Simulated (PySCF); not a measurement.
# [F2Co(mu-O)2V(SH)Cl]3-: magnetic exchange

Wanted: magnetic exchange for [F2Co(mu-O)2V(SH)Cl]3-.

Programs: PySCF 2.14.0, with routines of our own; each step states its level. All values are computed. Atoms count from 0.

## Step 1: The system as given

9 atoms, charge -3, high-spin multiplicity 6; geometry from: idealised, bond lengths from ionic radii.

The system (edge-sharing dimer): [F2Co(mu-O)2V(SH)Cl]3-. The metals (Co(II), V(III)) are 2.61 Å apart; the bridge angle is 91°; the spin sites are atom 0 (3 unpaired) and atom 1 (2 unpaired).

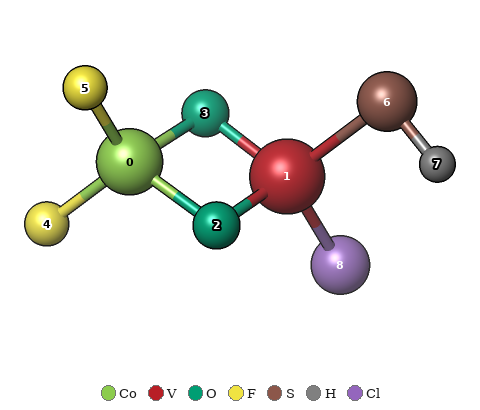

The starting geometry (cobalt green, vanadium red, oxygen teal, fluorine yellow, sulfur brown, hydrogen grey, chlorine purple); sticks join atoms by distance alone.

## Step 2: Magnetic exchange: B3LYP/def2-SVP H:def2-SV(P) in water

The job: settings as JSON, then the geometry in Å.

```
{"job": {"kind": "bs", "xc": "B3LYP", "basis": {"default": "def2-SVP", "H": "def2-SV(P)"}, "grid": 1, "solvent": "water"}, "charge": -3, "high_spin_multiplicity": 6, "spin_sites": [[[0], 3], [[1], 2]]}
Co    -1.738000    -0.114100     0.178100
V      0.870500    -0.114100     0.178100
O     -0.391200     1.169100     0.178100
O     -0.391200    -1.397300     0.178100
F     -2.790800    -0.114100     1.747800
F     -2.790800    -0.114100    -1.391500
S      2.140500    -0.114100    -1.715400
H      2.961500     0.912700    -1.408600
Cl     2.129400    -0.114100     2.055100
```

Level: B3LYP/def2-SVP H:def2-SV(P) high-spin and broken-symmetry single points, IEF-PCM water.

The run is started by

```bash
> OMP_NUM_THREADS=1 python exch_run.py task.json out
```

The driver reads the jobs from task.json and runs them one after another.

What it wrote (excerpt; [...] marks lines left out):

```text
high-spin state, multiplicity 6
final grid: 51184 points
cycle   1  E = -3512.1861780370  dE =  2.176e+01  |g| = 4.706e+00  |ddm| = 5.460e+00
cycle   2  E = -3423.9180380868  dE =  8.827e+01  |g| = 9.564e+00  |ddm| = 2.610e+01
cycle   3  E = -3519.7634790996  dE = -9.585e+01  |g| = 5.084e+00  |ddm| = 2.159e+01
cycle   4  E = -3529.0611584615  dE = -9.298e+00  |g| = 3.584e+00  |ddm| = 6.812e+00
cycle   5  E = -3533.8209781974  dE = -4.760e+00  |g| = 2.243e+00  |ddm| = 6.390e+00
cycle   6  E = -3534.3398582895  dE = -5.189e-01  |g| = 1.682e+00  |ddm| = 6.425e+00
cycle   7  E = -3535.2667924750  dE = -9.269e-01  |g| = 1.047e+00  |ddm| = 6.408e+00
cycle   8  E = -3535.6589493164  dE = -3.922e-01  |g| = 4.174e-01  |ddm| = 9.521e-01
cycle   9  E = -3535.6171601884  dE =  4.179e-02  |g| = 5.544e-01  |ddm| = 7.462e-01
cycle  10  E = -3535.7442247999  dE = -1.271e-01  |g| = 7.166e-02  |ddm| = 3.565e-01
[... 9 cycles left out ...]
cycle  20  E = -3535.7495286220  dE = -4.428e-06  |g| = 5.392e-04  |ddm| = 6.971e-03
cycle  21  E = -3535.7495311154  dE = -2.493e-06  |g| = 4.676e-04  |ddm| = 5.443e-03
cycle  22  E = -3535.7495333496  dE = -2.234e-06  |g| = 2.936e-04  |ddm| = 7.712e-03
cycle  23  E = -3535.7495336903  dE = -3.406e-07  |g| = 2.273e-04  |ddm| = 2.070e-03
cycle  24  E = -3535.7495338970  dE = -2.068e-07  |g| = 1.649e-04  |ddm| = 1.583e-03
cycle  25  E = -3535.7495339907  dE = -9.362e-08  |g| = 1.135e-04  |ddm| = 1.000e-03
cycle  26  E = -3535.7495340668  dE = -7.616e-08  |g| = 8.150e-05  |ddm| = 1.237e-03
cycle  27  E = -3535.7495340878  dE = -2.099e-08  |g| = 5.368e-05  |ddm| = 4.966e-04
cycle  28  E = -3535.7495340996  dE = -1.182e-08  |g| = 3.340e-05  |ddm| = 3.553e-04
cycle  29  E = -3535.7495341044  dE = -4.789e-09  |g| = 2.614e-05  |ddm| = 2.188e-04
converged SCF energy = -3535.7495341044

broken-symmetry state, M_S = 0.5, start: spins of the second site flipped
final grid: 51184 points
cycle   1  E = -3535.7475174189  dE = -4.880e-03  |g| = 1.038e-02  |ddm| = 1.453e-01
cycle   2  E = -3535.7477171018  dE = -1.997e-04  |g| = 9.639e-03  |ddm| = 3.556e-02
cycle   3  E = -3535.7477288256  dE = -1.172e-05  |g| = 1.067e-02  |ddm| = 1.665e-02
cycle   4  E = -3535.7477963625  dE = -6.754e-05  |g| = 4.027e-03  |ddm| = 1.572e-02
cycle   5  E = -3535.7478055651  dE = -9.203e-06  |g| = 1.394e-03  |ddm| = 4.703e-03
cycle   6  E = -3535.7478118806  dE = -6.315e-06  |g| = 8.747e-04  |ddm| = 7.084e-03
cycle   7  E = -3535.7478144575  dE = -2.577e-06  |g| = 7.312e-04  |ddm| = 3.850e-03
cycle   8  E = -3535.7478164346  dE = -1.977e-06  |g| = 5.393e-04  |ddm| = 3.109e-03
cycle   9  E = -3535.7478195000  dE = -3.065e-06  |g| = 4.767e-04  |ddm| = 5.361e-03
cycle  10  E = -3535.7478212922  dE = -1.792e-06  |g| = 4.313e-04  |ddm| = 3.316e-03
[... 7 cycles left out ...]
cycle  18  E = -3535.7478539515  dE = -5.489e-06  |g| = 2.776e-04  |ddm| = 1.694e-02
cycle  19  E = -3535.7478578301  dE = -3.879e-06  |g| = 2.720e-04  |ddm| = 1.424e-02
cycle  20  E = -3535.7478633528  dE = -5.523e-06  |g| = 1.800e-04  |ddm| = 2.941e-02
cycle  21  E = -3535.7478642385  dE = -8.857e-07  |g| = 1.094e-04  |ddm| = 8.044e-03
cycle  22  E = -3535.7478649947  dE = -7.562e-07  |g| = 8.936e-05  |ddm| = 1.229e-02
cycle  23  E = -3535.7478650343  dE = -3.956e-08  |g| = 7.082e-05  |ddm| = 1.193e-03
cycle  24  E = -3535.7478650904  dE = -5.609e-08  |g| = 3.926e-05  |ddm| = 2.028e-03
cycle  25  E = -3535.7478651055  dE = -1.508e-08  |g| = 3.577e-05  |ddm| = 5.470e-04
cycle  26  E = -3535.7478651233  dE = -1.783e-08  |g| = 3.322e-05  |ddm| = 9.720e-04
cycle  27  E = -3535.7478651307  dE = -7.393e-09  |g| = 2.045e-05  |ddm| = 3.904e-04
converged SCF energy = -3535.7478651307

<S^2> high spin = 8.7639, broken symmetry = 2.7541
E(HS) - E(BS) = -366.30 cm-1
J_noodleman = 61.05 cm-1
J_unprojected = 45.79 cm-1
J_yamaguchi = 60.95 cm-1
```

Wall time 80 s (1 thread of Intel Xeon Platinum 8259CL at 2.50GHz (Skylake/Cascade Lake), shared host).

From this job:

```csv
quantity,value
J (Yamaguchi),61 cm⁻¹
"low less high spin, projected",1.4 kcal/mol
```

Mulliken spin populations of the high-spin state:

```csv
atom,value (e)
Co0,2.71
V1,1.98
O2,0.08
O3,0.11
F4,0.05
F5,0.05
S6,-0.01
H7,0.03
Cl8,0.01
```

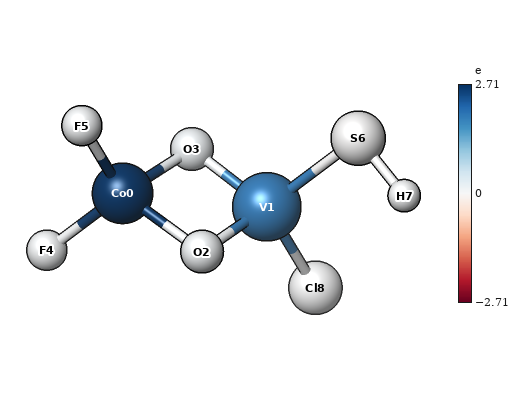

Mulliken spin populations of the high-spin state, as colours on the atoms.

## Step 3: Magnetic exchange: CASSCF and SC-NEVPT2/def2-SVP H:def2-SV(P) (5,5) in water

The job: settings as JSON, then the geometry in Å.

```
{"job": {"kind": "cas", "xc": "B3LYP", "basis": {"default": "def2-SVP", "H": "def2-SV(P)"}, "grid": 1, "active": "magnetic", "zfs": false, "npt": 3, "solvent": "water"}, "charge": -3, "high_spin_multiplicity": 6, "spin_sites": [[[0], 3], [[1], 2]]}
Co    -1.738000    -0.114100     0.178100
V      0.870500    -0.114100     0.178100
O     -0.391200     1.169100     0.178100
O     -0.391200    -1.397300     0.178100
F     -2.790800    -0.114100     1.747800
F     -2.790800    -0.114100    -1.391500
S      2.140500    -0.114100    -1.715400
H      2.961500     0.912700    -1.408600
Cl     2.129400    -0.114100     2.055100
```

With the program's defaults for keys left out, this is: CASSCF and SC-NEVPT2/def2-SVP H:def2-SV(P) spin states, IEF-PCM water.

What it wrote:

```text
start orbitals: natural orbitals of the high-spin B3LYP determinant (converged)
active space: 5 electrons in 5 orbitals, 58 closed; orbitals optimised for multiplicities 6 4 2
macro   0  E = -3530.0681846496  dE =  0.000e+00  |g| = 1.216e+00
macro   1  E = -3530.1864923452  dE = -1.183e-01  |g| = 4.777e-01
macro   2  E = -3530.2066530629  dE = -2.016e-02  |g| = 3.898e-01
macro   3  E = -3530.2126242512  dE = -5.971e-03  |g| = 7.767e-02
macro   4  E = -3530.2131044304  dE = -4.802e-04  |g| = 2.863e-02
macro   5  E = -3530.2132621401  dE = -1.577e-04  |g| = 1.769e-02
macro   6  E = -3530.2134070422  dE = -1.449e-04  |g| = 1.427e-02
macro   7  E = -3530.2135317215  dE = -1.247e-04  |g| = 1.675e-02
macro   8  E = -3530.2136239917  dE = -9.227e-05  |g| = 1.178e-02
macro   9  E = -3530.2136498755  dE = -2.588e-05  |g| = 4.478e-03
macro  10  E = -3530.2136541373  dE = -4.262e-06  |g| = 2.193e-03
macro  11  E = -3530.2136552167  dE = -1.079e-06  |g| = 1.466e-03
macro  12  E = -3530.2136561005  dE = -8.838e-07  |g| = 1.233e-03
macro  13  E = -3530.2136571488  dE = -1.048e-06  |g| = 1.152e-03
macro  14  E = -3530.2136577062  dE = -5.574e-07  |g| = 9.831e-04
macro  15  E = -3530.2136579156  dE = -2.094e-07  |g| = 5.958e-04
macro  16  E = -3530.2136581138  dE = -1.982e-07  |g| = 5.064e-04
macro  17  E = -3530.2136582179  dE = -1.041e-07  |g| = 4.996e-04
macro  18  E = -3530.2136585094  dE = -2.915e-07  |g| = 6.237e-04
macro  19  E = -3530.2136586852  dE = -1.757e-07  |g| = 5.926e-04
macro  20  E = -3530.2136587914  dE = -1.062e-07  |g| = 3.041e-04
macro  21  E = -3530.2136588295  dE = -3.811e-08  |g| = 2.095e-04
CASSCF converged, mean energy = -3530.2136588295
2S+1 = 6  root 0  E(CAS) = -3530.21406681  E(NEVPT2) = -3531.79332307  occupations 1.000 1.000 1.000 1.000 1.000
2S+1 = 4  root 0  E(CAS) = -3530.21359656  E(NEVPT2) = -3531.79299169  occupations 1.026 1.002 1.000 0.998 0.974
2S+1 = 2  root 0  E(CAS) = -3530.21331312  E(NEVPT2) = -3531.79279822  occupations 1.041 1.003 1.000 0.997 0.959
```

Run time: 18 s. Hardware: 1 thread of Intel Xeon Platinum 8259CL at 2.50GHz (Skylake/Cascade Lake), shared host.

The solvent's field is frozen at that of the high-spin determinant; only differences between these total energies have meaning.

Key values:

```csv
quantity,value
J (CASSCF),21 cm⁻¹
J (NEVPT2),15 cm⁻¹
low less high spin (NEVPT2),0.3 kcal/mol
```

## Step 4: Magnetic exchange: BP86/def2-SVP H:def2-SV(P) in water

The job: settings as JSON, then the geometry in Å.

```
{"job": {"kind": "bs", "xc": "BP86", "basis": {"default": "def2-SVP", "H": "def2-SV(P)"}, "grid": 1, "solvent": "water"}, "charge": -3, "high_spin_multiplicity": 6, "spin_sites": [[[0], 3], [[1], 2]]}
Co    -1.738000    -0.114100     0.178100
V      0.870500    -0.114100     0.178100
O     -0.391200     1.169100     0.178100
O     -0.391200    -1.397300     0.178100
F     -2.790800    -0.114100     1.747800
F     -2.790800    -0.114100    -1.391500
S      2.140500    -0.114100    -1.715400
H      2.961500     0.912700    -1.408600
Cl     2.129400    -0.114100     2.055100
```

With the program's defaults for keys left out, this is: BP86/def2-SVP H:def2-SV(P) high-spin and broken-symmetry single points, IEF-PCM water.

What it wrote:

```text
high-spin state, multiplicity 6
final grid: 51184 points
cycle   1  E = -3536.0500864657  dE =  4.265e-02  |g| = 3.711e-01  |ddm| = 5.313e-01
cycle   2  E = -3534.2451602990  dE =  1.805e+00  |g| = 1.451e+00  |ddm| = 7.098e+00
cycle   3  E = -3535.5844980893  dE = -1.339e+00  |g| = 1.173e+00  |ddm| = 7.198e+00
cycle   4  E = -3535.0992977726  dE =  4.852e-01  |g| = 1.702e+00  |ddm| = 3.654e-01
cycle   5  E = -3535.0795271368  dE =  1.977e-02  |g| = 1.720e+00  |ddm| = 1.274e-02
cycle   6  E = -3535.4763931749  dE = -3.969e-01  |g| = 1.322e+00  |ddm| = 2.608e-01
cycle   7  E = -3535.8415620925  dE = -3.652e-01  |g| = 8.016e-01  |ddm| = 3.829e-01
cycle   8  E = -3536.0681885779  dE = -2.266e-01  |g| = 2.886e-01  |ddm| = 5.225e-01
cycle   9  E = -3536.1012488766  dE = -3.306e-02  |g| = 1.106e-01  |ddm| = 2.890e-01
cycle  10  E = -3536.1039500466  dE = -2.701e-03  |g| = 8.704e-02  |ddm| = 3.362e-01
cycle  11  E = -3536.1066029956  dE = -2.653e-03  |g| = 2.609e-02  |ddm| = 8.484e-02
cycle  12  E = -3536.1069297634  dE = -3.268e-04  |g| = 3.824e-03  |ddm| = 7.204e-02
cycle  13  E = -3536.1069336316  dE = -3.868e-06  |g| = 2.939e-03  |ddm| = 1.583e-02
cycle  14  E = -3536.1069374190  dE = -3.787e-06  |g| = 5.678e-04  |ddm| = 4.820e-03
cycle  15  E = -3536.1069376530  dE = -2.339e-07  |g| = 2.831e-04  |ddm| = 3.296e-03
cycle  16  E = -3536.1069377105  dE = -5.756e-08  |g| = 2.026e-04  |ddm| = 9.061e-04
cycle  17  E = -3536.1069377375  dE = -2.698e-08  |g| = 6.231e-05  |ddm| = 4.258e-04
cycle  18  E = -3536.1069377480  dE = -1.047e-08  |g| = 3.228e-05  |ddm| = 4.137e-04
cycle  19  E = -3536.1069377565  dE = -8.530e-09  |g| = 2.778e-05  |ddm| = 4.817e-04
converged SCF energy = -3536.1069377565

broken-symmetry state, M_S = 0.5, start: spins of the second site flipped
final grid: 51184 points
cycle   1  E = -3536.0748765168  dE =  2.485e-02  |g| = 2.810e-01  |ddm| = 9.595e-01
cycle   2  E = -3514.1768219443  dE =  2.190e+01  |g| = 5.723e+00  |ddm| = 3.563e+00
cycle   3  E = -3534.4405342837  dE = -2.026e+01  |g| = 2.078e+00  |ddm| = 3.943e+00
cycle   4  E = -3535.2277455369  dE = -7.872e-01  |g| = 1.491e+00  |ddm| = 1.262e+00
cycle   5  E = -3535.6847532443  dE = -4.570e-01  |g| = 1.018e+00  |ddm| = 2.059e+00
cycle   6  E = -3536.0623241715  dE = -3.776e-01  |g| = 3.358e-01  |ddm| = 3.256e+00
cycle   7  E = -3536.1047047204  dE = -4.238e-02  |g| = 1.290e-01  |ddm| = 4.382e-01
cycle   8  E = -3536.1058671439  dE = -1.162e-03  |g| = 1.183e-01  |ddm| = 2.260e-01
cycle   9  E = -3536.1108439516  dE = -4.977e-03  |g| = 3.734e-02  |ddm| = 1.391e-01
cycle  10  E = -3536.1115344671  dE = -6.905e-04  |g| = 2.167e-02  |ddm| = 1.152e-01
cycle  11  E = -3536.1117147826  dE = -1.803e-04  |g| = 1.174e-02  |ddm| = 3.915e-02
cycle  12  E = -3536.1117996386  dE = -8.486e-05  |g| = 8.510e-03  |ddm| = 3.893e-02
cycle  13  E = -3536.1118821678  dE = -8.253e-05  |g| = 7.323e-03  |ddm| = 5.496e-02
cycle  14  E = -3536.1119556564  dE = -7.349e-05  |g| = 3.329e-03  |ddm| = 5.507e-02
cycle  15  E = -3536.1119897451  dE = -3.409e-05  |g| = 4.672e-03  |ddm| = 4.999e-02
cycle  16  E = -3536.1120126930  dE = -2.295e-05  |g| = 2.080e-03  |ddm| = 2.867e-02
cycle  17  E = -3536.1120217150  dE = -9.022e-06  |g| = 2.528e-03  |ddm| = 2.148e-02
cycle  18  E = -3536.1120412674  dE = -1.955e-05  |g| = 2.046e-03  |ddm| = 7.545e-02
cycle  19  E = -3536.1120443031  dE = -3.036e-06  |g| = 6.980e-04  |ddm| = 7.687e-03
cycle  20  E = -3536.1120453205  dE = -1.017e-06  |g| = 1.136e-03  |ddm| = 1.199e-02
cycle  21  E = -3536.1120459312  dE = -6.107e-07  |g| = 1.012e-03  |ddm| = 5.499e-03
cycle  22  E = -3536.1120465397  dE = -6.085e-07  |g| = 4.315e-04  |ddm| = 6.625e-03
cycle  23  E = -3536.1120472483  dE = -7.086e-07  |g| = 2.069e-04  |ddm| = 1.150e-02
cycle  24  E = -3536.1120473440  dE = -9.574e-08  |g| = 2.093e-04  |ddm| = 5.137e-03
cycle  25  E = -3536.1120473620  dE = -1.796e-08  |g| = 8.795e-05  |ddm| = 1.388e-03
cycle  26  E = -3536.1120473652  dE = -3.228e-09  |g| = 2.385e-05  |ddm| = 7.316e-04
converged SCF energy = -3536.1120473652

<S^2> high spin = 8.7643, broken symmetry = 2.4780
E(HS) - E(BS) = 1121.43 cm-1
J_noodleman = -186.90 cm-1
J_unprojected = -140.18 cm-1
J_yamaguchi = -178.39 cm-1
```

Run time: 36 s. Hardware: 1 thread of Intel Xeon Platinum 8259CL at 2.50GHz (Skylake/Cascade Lake), shared host.

Key values:

```csv
quantity,value
J (Yamaguchi),-178 cm⁻¹
"low less high spin, projected",-4.1 kcal/mol
```

[end of part 1 of 2]
